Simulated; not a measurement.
**Run report: Si2H8S, molecular dynamics (part 1 of 4)**

The run: molecular dynamics of Si2H8S. Method and program: RKS LDA/def2-SVP.

It belongs to a series of runs on one base structure; here: dynamics from the highest image of the converged band.

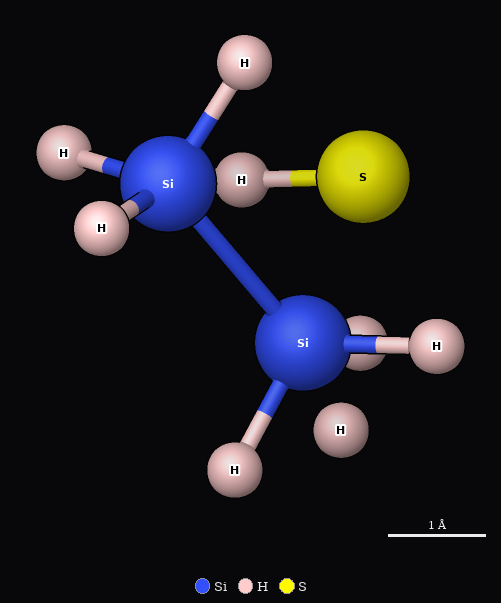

The input geometry (ball-and-stick view, seen at a tilt). Bond lengths as drawn: H–S 1.37 Å, H–Si 1.50 to 1.53 Å and Si–Si 2.35 Å.

### The input
```yaml
crystal:
  periodic: [false, false, false]
  atoms:
    - { symbol: Si, position_ang: [-0.00142, -0.322012, 0.073586] }
    - { symbol: H, position_ang: [0.460672, 0.183378, 1.670097] }
    - { symbol: H, position_ang: [1.242148, 0.18189, -0.599632] }
    - { symbol: H, position_ang: [-0.96738, 0.847955, 0.253418] }
    - { symbol: Si, position_ang: [-1.219473, -1.882604, -1.184713] }
    - { symbol: H, position_ang: [-2.040338, -2.711559, -0.225882] }
    - { symbol: H, position_ang: [-2.174591, -1.228976, -2.156682] }
    - { symbol: H, position_ang: [-0.277083, -2.796994, -1.921564] }
    - { symbol: S, position_ang: [1.192838, -2.30181, 1.108431] }
    - { symbol: H, position_ang: [0.054964, -2.700314, 1.751675] }
    - { symbol: H, position_ang: [0.870864, -0.721354, 1.714262] }
basis:
  gaussian: { orbitals: def2-SVP }
hamiltonian:
  xc: lda
md:
  timestep: 0.5
  n_steps: 200
  ensemble: nve
  temperature: 100.0
  initial_velocities: maxwell_boltzmann
  seed: 2891
```

Run as:
```bash
dft run input.yaml --threads 2 --pin off --max-ram 3072MiB --backend cpu --events-out ev --progress --plain --runs-dir out
```

### What the program printed
```
Engine: dft, x86_64-unknown-linux-gnu
Functional definition: SPW92
  exchange = slater_x
  correlation = pw_c
1061 factors; their error is unknown
mean field evaluation 1: about -26606.1362 eV, gradient 1.8e1 eV
mean field evaluation 2: about -26606.9944 eV, gradient 1.1e1 eV
mean field evaluation 4: about -26607.4139 eV, gradient 2.0e0 eV
mean field evaluation 8: about -26607.3443 eV, gradient 3.7e-2 eV
mean field evaluation 16: about -26607.3443 eV, gradient 1.5e-5 eV
mean field -26607.34430436 eV, -977.8018680796 hartree, gradient 1.5e-5 eV, S^2 0.000000; 0 other end points of the search recorded, 0 dependent functions left out
the calculation of the forces begins
reference -26607.34433903 eV, -977.8018693535 hartree; 26, 26 occupied and 68, 68 virtual orbitals, 1061 factors
md step     0: t =     0.00 fs  T =   100.0 K  F+E_penalty+E_count = -26607.34430436 eV  E_kin = 0.116334 eV  conserved = -26607.22797036 eV  (25 SCF iters)
these checks for a lower state are left out or cut short: starts, cluster_reference, orbital_swaps, neighbouring_geometries, increment
1061 factors; their error is unknown
mean field -26607.34192966 eV, -977.8017808110 hartree, gradient 2.6e-5 eV, S^2 0.000000; 0 other end points of the search recorded, 0 dependent functions left out
the calculation of the forces begins
reference -26607.34196435 eV, -977.8017820855 hartree; 26, 26 occupied and 68, 68 virtual orbitals, 1061 factors
md step     1: t =     0.50 fs  T =    98.0 K  F+E_penalty+E_count = -26607.34192966 eV  E_kin = 0.113981 eV  conserved = -26607.22794838 eV  (28 SCF iters)
[... from here on the SCF iterations and repeated set-up lines of each step are left out, up to the last step ...]
md step     2: t =     1.00 fs  T =    92.8 K  F+E_penalty+E_count = -26607.33581237 eV  E_kin = 0.107929 eV  conserved = -26607.22788379 eV  (28 SCF iters)
md step     3: t =     1.50 fs  T =    85.3 K  F+E_penalty+E_count = -26607.32696892 eV  E_kin = 0.099179 eV  conserved = -26607.22778955 eV  (28 SCF iters)
md step     4: t =     2.00 fs  T =    76.7 K  F+E_penalty+E_count = -26607.31688433 eV  E_kin = 0.089199 eV  conserved = -26607.22768536 eV  (28 SCF iters)
md step     5: t =     2.50 fs  T =    68.4 K  F+E_penalty+E_count = -26607.30719729 eV  E_kin = 0.079602 eV  conserved = -26607.22759513 eV  (28 SCF iters)
md step     6: t =     3.00 fs  T =    61.7 K  F+E_penalty+E_count = -26607.29932657 eV  E_kin = 0.071787 eV  conserved = -26607.22753945 eV  (28 SCF iters)
md step     7: t =     3.50 fs  T =    57.3 K  F+E_penalty+E_count = -26607.29415006 eV  E_kin = 0.066621 eV  conserved = -26607.22752918 eV  (28 SCF iters)
md step     8: t =     4.00 fs  T =    55.2 K  F+E_penalty+E_count = -26607.29183653 eV  E_kin = 0.064275 eV  conserved = -26607.22756201 eV  (29 SCF iters)
md step     9: t =     4.50 fs  T =    55.2 K  F+E_penalty+E_count = -26607.29187895 eV  E_kin = 0.064255 eV  conserved = -26607.22762413 eV  (29 SCF iters)
md step    10: t =     5.00 fs  T =    56.4 K  F+E_penalty+E_count = -26607.29330339 eV  E_kin = 0.065607 eV  conserved = -26607.22769651 eV  (29 SCF iters)
md step    11: t =     5.50 fs  T =    57.8 K  F+E_penalty+E_count = -26607.29496601 eV  E_kin = 0.067205 eV  conserved = -26607.22776066 eV  (29 SCF iters)
md step    12: t =     6.00 fs  T =    58.5 K  F+E_penalty+E_count = -26607.29584072 eV  E_kin = 0.068037 eV  conserved = -26607.22780396 eV  (29 SCF iters)
md step    13: t =     6.50 fs  T =    57.9 K  F+E_penalty+E_count = -26607.29522141 eV  E_kin = 0.067400 eV  conserved = -26607.22782111 eV  (29 SCF iters)
md step    14: t =     7.00 fs  T =    55.9 K  F+E_penalty+E_count = -26607.29281253 eV  E_kin = 0.064999 eV  conserved = -26607.22781377 eV  (29 SCF iters)
md step    15: t =     7.50 fs  T =    52.4 K  F+E_penalty+E_count = -26607.28871678 eV  E_kin = 0.060930 eV  conserved = -26607.22778670 eV  (29 SCF iters)
md step    16: t =     8.00 fs  T =    47.8 K  F+E_penalty+E_count = -26607.28335686 eV  E_kin = 0.055611 eV  conserved = -26607.22774603 eV  (29 SCF iters)
md step    17: t =     8.50 fs  T =    42.7 K  F+E_penalty+E_count = -26607.27736651 eV  E_kin = 0.049666 eV  conserved = -26607.22770092 eV  (26 SCF iters)
md step    18: t =     9.00 fs  T =    37.7 K  F+E_penalty+E_count = -26607.27146498 eV  E_kin = 0.043808 eV  conserved = -26607.22765727 eV  (29 SCF iters)
md step    19: t =     9.50 fs  T =    33.3 K  F+E_penalty+E_count = -26607.26634866 eV  E_kin = 0.038727 eV  conserved = -26607.22762125 eV  (29 SCF iters)
md step    20: t =    10.00 fs  T =    30.1 K  F+E_penalty+E_count = -26607.26259311 eV  E_kin = 0.034996 eV  conserved = -26607.22759753 eV  (29 SCF iters)
md step    21: t =    10.50 fs  T =    28.4 K  F+E_penalty+E_count = -26607.26057793 eV  E_kin = 0.032989 eV  conserved = -26607.22758912 eV  (30 SCF iters)
md step    22: t =    11.00 fs  T =    28.2 K  F+E_penalty+E_count = -26607.26043916 eV  E_kin = 0.032843 eV  conserved = -26607.22759634 eV  (30 SCF iters)
md step    23: t =    11.50 fs  T =    29.6 K  F+E_penalty+E_count = -26607.26206160 eV  E_kin = 0.034444 eV  conserved = -26607.22761801 eV  (30 SCF iters)
md step    24: t =    12.00 fs  T =    32.2 K  F+E_penalty+E_count = -26607.26511339 eV  E_kin = 0.037465 eV  conserved = -26607.22764823 eV  (29 SCF iters)
md step    25: t =    12.50 fs  T =    35.6 K  F+E_penalty+E_count = -26607.26913634 eV  E_kin = 0.041458 eV  conserved = -26607.22767876 eV  (29 SCF iters)
md step    26: t =    13.00 fs  T =    39.5 K  F+E_penalty+E_count = -26607.27367574 eV  E_kin = 0.045975 eV  conserved = -26607.22770047 eV  (29 SCF iters)
md step    27: t =    13.50 fs  T =    43.6 K  F+E_penalty+E_count = -26607.27842335 eV  E_kin = 0.050718 eV  conserved = -26607.22770538 eV  (29 SCF iters)
md step    28: t =    14.00 fs  T =    47.8 K  F+E_penalty+E_count = -26607.28333190 eV  E_kin = 0.055641 eV  conserved = -26607.22769110 eV  (29 SCF iters)
md step    29: t =    14.50 fs  T =    52.4 K  F+E_penalty+E_count = -26607.28864918 eV  E_kin = 0.060987 eV  conserved = -26607.22766225 eV  (29 SCF iters)
md step    30: t =    15.00 fs  T =    57.8 K  F+E_penalty+E_count = -26607.29484547 eV  E_kin = 0.067216 eV  conserved = -26607.22762956 eV  (29 SCF iters)
md step    31: t =    15.50 fs  T =    64.3 K  F+E_penalty+E_count = -26607.30244759 eV  E_kin = 0.074842 eV  conserved = -26607.22760591 eV  (29 SCF iters)
md step    32: t =    16.00 fs  T =    72.4 K  F+E_penalty+E_count = -26607.31184001 eV  E_kin = 0.084240 eV  conserved = -26607.22759983 eV  (29 SCF iters)
md step    33: t =    16.50 fs  T =    82.1 K  F+E_penalty+E_count = -26607.32312382 eV  E_kin = 0.095510 eV  conserved = -26607.22761380 eV  (29 SCF iters)
md step    34: t =    17.00 fs  T =    93.2 K  F+E_penalty+E_count = -26607.33609330 eV  E_kin = 0.108452 eV  conserved = -26607.22764108 eV  (29 SCF iters)
md step    35: t =    17.50 fs  T =   105.5 K  F+E_penalty+E_count = -26607.35034771 eV  E_kin = 0.122679 eV  conserved = -26607.22766844 eV  (27 SCF iters)
md step    36: t =    18.00 fs  T =   118.5 K  F+E_penalty+E_count = -26607.36548681 eV  E_kin = 0.137802 eV  conserved = -26607.22768516 eV  (29 SCF iters)
md step    37: t =    18.50 fs  T =   132.0 K  F+E_penalty+E_count = -26607.38129035 eV  E_kin = 0.153605 eV  conserved = -26607.22768520 eV  (29 SCF iters)
md step    38: t =    19.00 fs  T =   146.3 K  F+E_penalty+E_count = -26607.39781343 eV  E_kin = 0.170142 eV  conserved = -26607.22767170 eV  (29 SCF iters)
md step    39: t =    19.50 fs  T =   161.3 K  F+E_penalty+E_count = -26607.41535259 eV  E_kin = 0.187698 eV  conserved = -26607.22765499 eV  (29 SCF iters)
md step    40: t =    20.00 fs  T =   177.6 K  F+E_penalty+E_count = -26607.43429937 eV  E_kin = 0.206650 eV  conserved = -26607.22764900 eV  (29 SCF iters)
md step    41: t =    20.50 fs  T =   195.4 K  F+E_penalty+E_count = -26607.45493249 eV  E_kin = 0.227264 eV  conserved = -26607.22766824 eV  (29 SCF iters)
md step    42: t =    21.00 fs  T =   214.5 K  F+E_penalty+E_count = -26607.47721113 eV  E_kin = 0.249490 eV  conserved = -26607.22772159 eV  (29 SCF iters)
md step    43: t =    21.50 fs  T =   234.5 K  F+E_penalty+E_count = -26607.50064707 eV  E_kin = 0.272839 eV  conserved = -26607.22780811 eV  (29 SCF iters)
md step    44: t =    22.00 fs  T =   254.8 K  F+E_penalty+E_count = -26607.52432333 eV  E_kin = 0.296410 eV  conserved = -26607.22791302 eV  (27 SCF iters)
md step    45: t =    22.50 fs  T =   274.3 K  F+E_penalty+E_count = -26607.54711551 eV  E_kin = 0.319108 eV  conserved = -26607.22800702 eV  (26 SCF iters)
md step    46: t =    23.00 fs  T =   292.3 K  F+E_penalty+E_count = -26607.56812480 eV  E_kin = 0.340073 eV  conserved = -26607.22805162 eV  (26 SCF iters)
md step    47: t =    23.50 fs  T =   308.8 K  F+E_penalty+E_count = -26607.58723452 eV  E_kin = 0.359226 eV  conserved = -26607.22800887 eV  (26 SCF iters)
md step    48: t =    24.00 fs  T =   324.7 K  F+E_penalty+E_count = -26607.60559160 eV  E_kin = 0.377720 eV  conserved = -26607.22787175 eV  (26 SCF iters)
md step    49: t =    24.50 fs  T =   342.1 K  F+E_penalty+E_count = -26607.62567141 eV  E_kin = 0.397996 eV  conserved = -26607.22767520 eV  (26 SCF iters)
md step    50: t =    25.00 fs  T =   363.8 K  F+E_penalty+E_count = -26607.65070758 eV  E_kin = 0.423212 eV  conserved = -26607.22749514 eV  (26 SCF iters)
md step    51: t =    25.50 fs  T =   392.1 K  F+E_penalty+E_count = -26607.68354621 eV  E_kin = 0.456129 eV  conserved = -26607.22741704 eV  (26 SCF iters)
md step    52: t =    26.00 fs  T =   428.0 K  F+E_penalty+E_count = -26607.72540962 eV  E_kin = 0.497924 eV  conserved = -26607.22748604 eV  (27 SCF iters)
md step    53: t =    26.50 fs  T =   470.7 K  F+E_penalty+E_count = -26607.77525363 eV  E_kin = 0.547573 eV  conserved = -26607.22768050 eV  (27 SCF iters)
md step    54: t =    27.00 fs  T =   517.6 K  F+E_penalty+E_count = -26607.83009958 eV  E_kin = 0.602172 eV  conserved = -26607.22792774 eV  (27 SCF iters)
md step    55: t =    27.50 fs  T =   565.6 K  F+E_penalty+E_count = -26607.88612413 eV  E_kin = 0.657976 eV  conserved = -26607.22814778 eV  (25 SCF iters)
md step    56: t =    28.00 fs  T =   611.7 K  F+E_penalty+E_count = -26607.93987143 eV  E_kin = 0.711580 eV  conserved = -26607.22829129 eV  (27 SCF iters)
md step    57: t =    28.50 fs  T =   653.9 K  F+E_penalty+E_count = -26607.98901843 eV  E_kin = 0.760666 eV  conserved = -26607.22835255 eV  (27 SCF iters)
md step    58: t =    29.00 fs  T =   691.3 K  F+E_penalty+E_count = -26608.03251195 eV  E_kin = 0.804159 eV  conserved = -26607.22835293 eV  (27 SCF iters)
md step    59: t =    29.50 fs  T =   723.7 K  F+E_penalty+E_count = -26608.07028162 eV  E_kin = 0.841962 eV  conserved = -26607.22831936 eV  (27 SCF iters)
md step    60: t =    30.00 fs  T =   751.8 K  F+E_penalty+E_count = -26608.10284492 eV  E_kin = 0.874575 eV  conserved = -26607.22827010 eV  (27 SCF iters)
md step    61: t =    30.50 fs  T =   776.1 K  F+E_penalty+E_count = -26608.13102292 eV  E_kin = 0.902811 eV  conserved = -26607.22821170 eV  (27 SCF iters)
md step    62: t =    31.00 fs  T =   797.4 K  F+E_penalty+E_count = -26608.15581667 eV  E_kin = 0.927671 eV  conserved = -26607.22814605 eV  (27 SCF iters)
md step    63: t =    31.50 fs  T =   816.9 K  F+E_penalty+E_count = -26608.17836549 eV  E_kin = 0.950292 eV  conserved = -26607.22807398 eV  (27 SCF iters)
md step    64: t =    32.00 fs  T =   835.4 K  F+E_penalty+E_count = -26608.19989871 eV  E_kin = 0.971896 eV  conserved = -26607.22800301 eV  (27 SCF iters)
md step    65: t =    32.50 fs  T =   854.1 K  F+E_penalty+E_count = -26608.22160714 eV  E_kin = 0.993661 eV  conserved = -26607.22794655 eV  (27 SCF iters)
md step    66: t =    33.00 fs  T =   873.8 K  F+E_penalty+E_count = -26608.24443537 eV  E_kin = 1.016516 eV  conserved = -26607.22791952 eV  (27 SCF iters)
md step    67: t =    33.50 fs  T =   894.8 K  F+E_penalty+E_count = -26608.26884549 eV  E_kin = 1.040911 eV  conserved = -26607.22793482 eV  (27 SCF iters)
md step    68: t =    34.00 fs  T =   916.9 K  F+E_penalty+E_count = -26608.29462329 eV  E_kin = 1.066627 eV  conserved = -26607.22799642 eV  (26 SCF iters)
md step    69: t =    34.50 fs  T =   939.3 K  F+E_penalty+E_count = -26608.32081763 eV  E_kin = 1.092722 eV  conserved = -26607.22809563 eV  (26 SCF iters)
md step    70: t =    35.00 fs  T =   960.7 K  F+E_penalty+E_count = -26608.34588369 eV  E_kin = 1.117676 eV  conserved = -26607.22820778 eV  (26 SCF iters)
md step    71: t =    35.50 fs  T =   979.7 K  F+E_penalty+E_count = -26608.36806985 eV  E_kin = 1.139776 eV  conserved = -26607.22829422 eV  (26 SCF iters)
md step    72: t =    36.00 fs  T =   995.1 K  F+E_penalty+E_count = -26608.38600792 eV  E_kin = 1.157695 eV  conserved = -26607.22831263 eV  (26 SCF iters)
md step    73: t =    36.50 fs  T =  1006.7 K  F+E_penalty+E_count = -26608.39934568 eV  E_kin = 1.171109 eV  conserved = -26607.22823640 eV  (26 SCF iters)
md step    74: t =    37.00 fs  T =  1015.2 K  F+E_penalty+E_count = -26608.40913288 eV  E_kin = 1.181057 eV  conserved = -26607.22807572 eV  (25 SCF iters)
md step    75: t =    37.50 fs  T =  1022.7 K  F+E_penalty+E_count = -26608.41764820 eV  E_kin = 1.189760 eV  conserved = -26607.22788868 eV  (26 SCF iters)
md step    76: t =    38.00 fs  T =  1031.3 K  F+E_penalty+E_count = -26608.42753406 eV  E_kin = 1.199770 eV  conserved = -26607.22776397 eV  (26 SCF iters)
md step    77: t =    38.50 fs  T =  1042.5 K  F+E_penalty+E_count = -26608.44050945 eV  E_kin = 1.212735 eV  conserved = -26607.22777467 eV  (26 SCF iters)
md step    78: t =    39.00 fs  T =  1055.9 K  F+E_penalty+E_count = -26608.45632118 eV  E_kin = 1.228391 eV  conserved = -26607.22793021 eV  (26 SCF iters)
md step    79: t =    39.50 fs  T =  1069.7 K  F+E_penalty+E_count = -26608.47260663 eV  E_kin = 1.244437 eV  conserved = -26607.22816915 eV  (26 SCF iters)
md step    80: t =    40.00 fs  T =  1080.9 K  F+E_penalty+E_count = -26608.48581353 eV  E_kin = 1.257425 eV  conserved = -26607.22838893 eV  (26 SCF iters)
md step    81: t =    40.50 fs  T =  1086.7 K  F+E_penalty+E_count = -26608.49269225 eV  E_kin = 1.264187 eV  conserved = -26607.22850519 eV  (26 SCF iters)
md step    82: t =    41.00 fs  T =  1085.7 K  F+E_penalty+E_count = -26608.49154732 eV  E_kin = 1.263060 eV  conserved = -26607.22848734 eV  (26 SCF iters)
md step    83: t =    41.50 fs  T =  1078.2 K  F+E_penalty+E_count = -26608.48270965 eV  E_kin = 1.254351 eV  conserved = -26607.22835833 eV  (26 SCF iters)
md step    84: t =    42.00 fs  T =  1065.9 K  F+E_penalty+E_count = -26608.46820388 eV  E_kin = 1.240032 eV  conserved = -26607.22817193 eV  (26 SCF iters)
md step    85: t =    42.50 fs  T =  1051.3 K  F+E_penalty+E_count = -26608.45095565 eV  E_kin = 1.222973 eV  conserved = -26607.22798216 eV  (26 SCF iters)
md step    86: t =    43.00 fs  T =  1036.8 K  F+E_penalty+E_count = -26608.43396881 eV  E_kin = 1.206144 eV  conserved = -26607.22782527 eV  (26 SCF iters)
md step    87: t =    43.50 fs  T =  1024.7 K  F+E_penalty+E_count = -26608.41974830 eV  E_kin = 1.192030 eV  conserved = -26607.22771862 eV  (26 SCF iters)
md step    88: t =    44.00 fs  T =  1016.4 K  F+E_penalty+E_count = -26608.41002873 eV  E_kin = 1.182367 eV  conserved = -26607.22766191 eV  (26 SCF iters)
md step    89: t =    44.50 fs  T =  1012.7 K  F+E_penalty+E_count = -26608.40575222 eV  E_kin = 1.178105 eV  conserved = -26607.22764720 eV  (26 SCF iters)
md step    90: t =    45.00 fs  T =  1013.9 K  F+E_penalty+E_count = -26608.40716963 eV  E_kin = 1.179504 eV  conserved = -26607.22766597 eV  (26 SCF iters)
md step    91: t =    45.50 fs  T =  1019.7 K  F+E_penalty+E_count = -26608.41396266 eV  E_kin = 1.186250 eV  conserved = -26607.22771276 eV  (26 SCF iters)
md step    92: t =    46.00 fs  T =  1029.4 K  F+E_penalty+E_count = -26608.42532833 eV  E_kin = 1.197542 eV  conserved = -26607.22778616 eV  (26 SCF iters)
md step    93: t =    46.50 fs  T =  1041.9 K  F+E_penalty+E_count = -26608.44001403 eV  E_kin = 1.212130 eV  conserved = -26607.22788396 eV  (26 SCF iters)
md step    94: t =    47.00 fs  T =  1055.9 K  F+E_penalty+E_count = -26608.45634861 eV  E_kin = 1.228344 eV  conserved = -26607.22800457 eV  (25 SCF iters)
md step    95: t =    47.50 fs  T =  1069.5 K  F+E_penalty+E_count = -26608.47231155 eV  E_kin = 1.244177 eV  conserved = -26607.22813446 eV  (26 SCF iters)
md step    96: t =    48.00 fs  T =  1080.9 K  F+E_penalty+E_count = -26608.48573919 eV  E_kin = 1.257487 eV  conserved = -26607.22825263 eV  (26 SCF iters)
md step    97: t =    48.50 fs  T =  1088.6 K  F+E_penalty+E_count = -26608.49468499 eV  E_kin = 1.266360 eV  conserved = -26607.22832494 eV  (26 SCF iters)
md step    98: t =    49.00 fs  T =  1091.4 K  F+E_penalty+E_count = -26608.49794240 eV  E_kin = 1.269627 eV  conserved = -26607.22831533 eV  (26 SCF iters)
md step    99: t =    49.50 fs  T =  1089.4 K  F+E_penalty+E_count = -26608.49559462 eV  E_kin = 1.267395 eV  conserved = -26607.22819969 eV  (26 SCF iters)
md step   100: t =    50.00 fs  T =  1084.3 K  F+E_penalty+E_count = -26608.48935945 eV  E_kin = 1.261373 eV  conserved = -26607.22798599 eV  (26 SCF iters)
md step   101: t =    50.50 fs  T =  1078.5 K  F+E_penalty+E_count = -26608.48243577 eV  E_kin = 1.254708 eV  conserved = -26607.22772762 eV  (26 SCF iters)
md step   102: t =    51.00 fs  T =  1075.5 K  F+E_penalty+E_count = -26608.47868298 eV  E_kin = 1.251170 eV  conserved = -26607.22751300 eV  (26 SCF iters)
md step   103: t =    51.50 fs  T =  1077.8 K  F+E_penalty+E_count = -26608.48130716 eV  E_kin = 1.253880 eV  conserved = -26607.22742696 eV  (26 SCF iters)
md step   104: t =    52.00 fs  T =  1086.6 K  F+E_penalty+E_count = -26608.49161272 eV  E_kin = 1.264108 eV  conserved = -26607.22750487 eV  (26 SCF iters)
md step   105: t =    52.50 fs  T =  1100.9 K  F+E_penalty+E_count = -26608.50847444 eV  E_kin = 1.280760 eV  conserved = -26607.22771420 eV  (26 SCF iters)
md step   106: t =    53.00 fs  T =  1118.2 K  F+E_penalty+E_count = -26608.52880958 eV  E_kin = 1.300835 eV  conserved = -26607.22797476 eV  (25 SCF iters)
md step   107: t =    53.50 fs  T =  1135.1 K  F+E_penalty+E_count = -26608.54874841 eV  E_kin = 1.320544 eV  conserved = -26607.22820480 eV  (26 SCF iters)
```

A run of the LDA/def2-SVP dynamics calculation behind this (11 atoms in its input) took 8.7 min on 2 threads of AMD EPYC 7571, with a peak memory of 0.15 GiB. The host was shared with other jobs. The program was a development build.
